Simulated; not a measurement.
# Honeycomb GaN bilayer from above and from the side

Honeycomb GaN bilayer; a = 3.212 Å in the plane. This is the relaxed structure, by PBE with D3(BJ) dispersion.

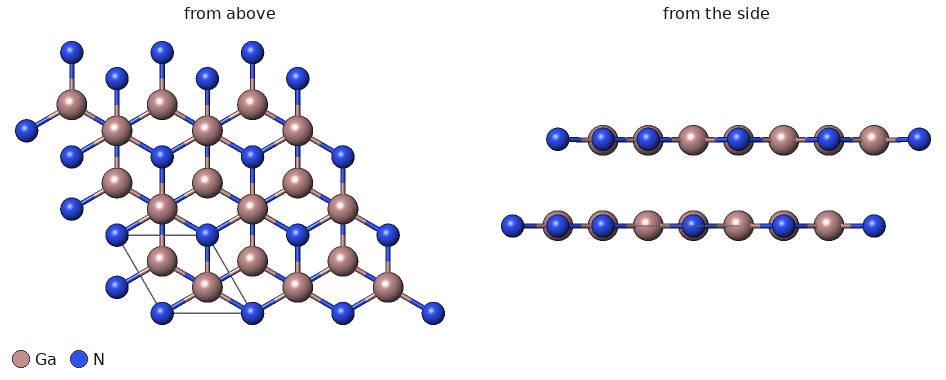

Two layers lie on one another. The gap between them, from the highest nuclei of one to the lowest of the next, measures 3.03 Å, and no bonds cross it. The closest atoms on its two sides are 3.05 Å apart. Around each Ga lie three N, in a flat triangle, 1.85 Å away.

Measured cost: 30 s on 4 threads of Arm Neoverse V1, shared host (cell relaxation, PBE-D3(BJ), GaN, 4 atoms, k-mesh 12×12×1, cutoff 420 eV).
